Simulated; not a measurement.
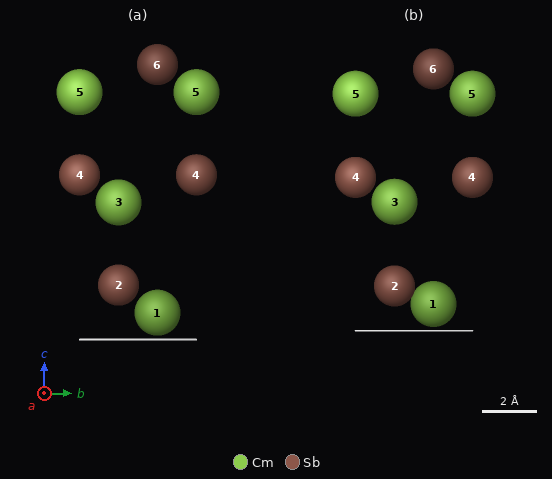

The structure of a slab of composition CmSb (cut from the F-43m phase) before (left) and after (right) a relaxation, at one scale.

The picture is a spheres-only view of the cell of the calculation, outlined in the plane, without the vacuum, seen along the a axis.

The slab is the (1 1 1) face of CmSb.

Computed with an electronic-structure code, DFT PBE+U, scalar-relativistic, plane waves, PAW. Set-up: plane-wave cutoff 420 eV; k-point mesh 6 × 6 × 1; occupations gaussian; smearing width 0.05 eV; U Cm 4.0 eV; collinear spin; dipole correction; atoms relaxed in a fixed cell; force threshold 0.02 eV/Å; at most 60 steps.

**Describe what moved and what it gained.**

The largest move relative to the structure's centre is that of Cm1, 0.32 Å along the normal (+c). Largest moves by element: Cm 0.32 Å, Sb 0.16 Å. The cell stays as it was. Near-neighbour distances that change, for instance: Cm1–Sb2 3.078 → 2.978 Å, Sb2–Cm3 3.078 → 3.134 Å, Cm3–Sb4 3.078 → 3.040 Å, Sb4–Cm5 3.078 → 3.114 Å. Among the angles between lasting bonds that change: Cm1–Sb2–Cm3 109.5° → 103.0°, Sb2–Cm1–Sb2 109.5° → 115.1°, Cm1–Sb2–Cm1 109.5° → 115.1°. Over 4 geometry steps the energy falls by 80.3 meV per cell of the calculation. The largest force component goes from 0.59 to 0.011 eV/Å. The run may lie on a higher electronic state than the lowest, so the end point isn't shown to be the ground-state structure. The run took 63 s on 4 threads of Intel(R) Xeon(R) 6975P-C (Granite Rapids) (shared host), peak memory 1.5 GiB.
